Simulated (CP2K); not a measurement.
# Silylacetylene: C 1s absorption

The C K edge of one free molecule of silylacetylene (C₂H₄Si), computed by linear-response time-dependent DFT in CP2K (PBE with 45 % exact exchange, aug-pc-1 basis) at a relaxed geometry; the core level is corrected by the GW2X method. Each line is drawn as a Gaussian of 0.4 eV full width. Dashed lines mark the ionisation thresholds.

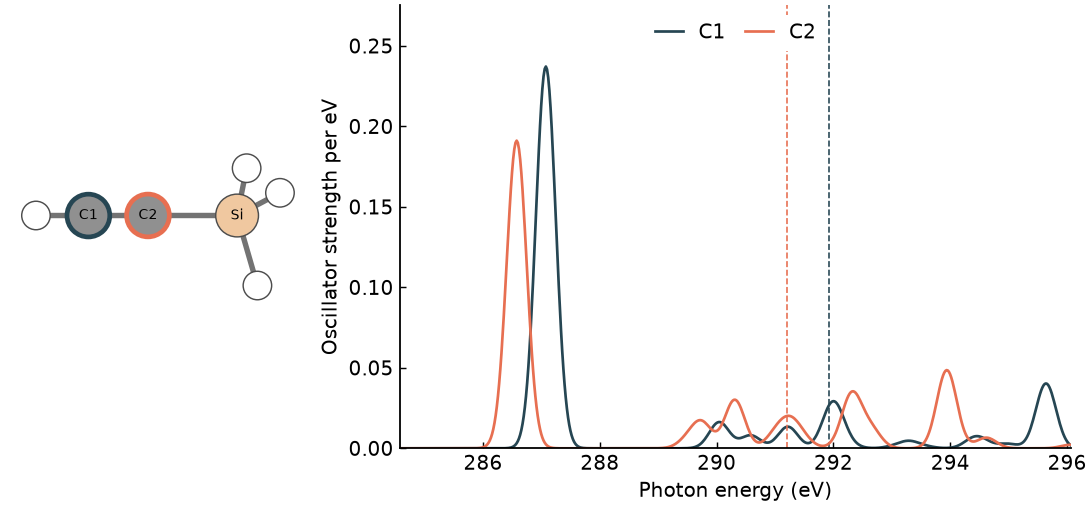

The first maxima lie at 286.6 eV for C2 (bonded to C and Si) and 287.1 eV for C1 (bonded to C and H). The level of C1 is the deepest: its ionisation energy, 291.9 eV, exceeds that of C2 by 0.7 eV. C 1s lines computed in this way lie anywhere from about right to 2.5 eV too high, depending on the molecule; vibrations are left out. Past the threshold the finite basis replaces the continuum by separate lines, which shouldn't be read one by one.

The run (CP2K, core-level spectrum, PBEh(45%), all-electron, C2H4Si, 7 atoms, basis aug-pc-1) took 50 s on 2 threads of Intel Xeon 6975P-C (Granite Rapids), shared host.
